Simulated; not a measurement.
# A look at 63GeO₂–37SiO₂ (mol %) glass

A 63GeO₂–37SiO₂ (mol %) glass at 3.05 g/cm³. 105 atoms were melted at 4000 K with the pair potential of Pedone and co-workers (2006) and cooled to 300 K at 25 K/ps. After that the atoms were relaxed with PBE in the fixed cell. At this density PBE finds a pressure of −2.1 GPa: the cell would rather shrink. The frame is the periodic cell; solids at its faces reach over the edge.

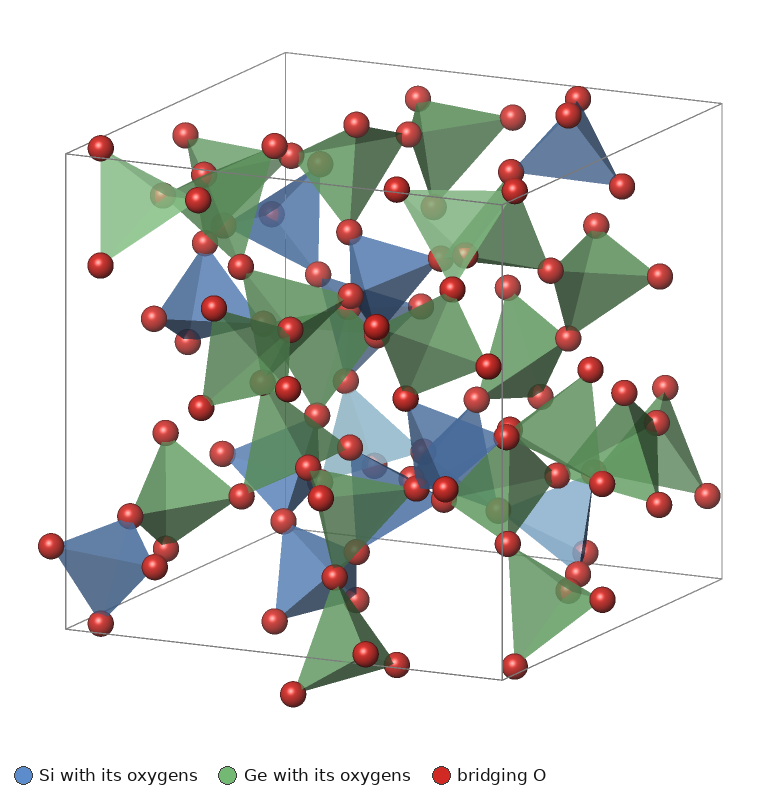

Each solid has a Si or Ge atom inside and that atom's oxygens at its corners. All 70 oxygens bridge: they belong to two or more such atoms. Neighbouring polyhedra share one corner each, never an edge.

Values given without a source come from calculations.

The run (relaxation of atoms, PBE, Si13Ge22O70, 105 atoms, k-mesh 1×1×1, cutoff 420 eV) took 4.5 min on 4 threads of Arm Neoverse V1, shared host.
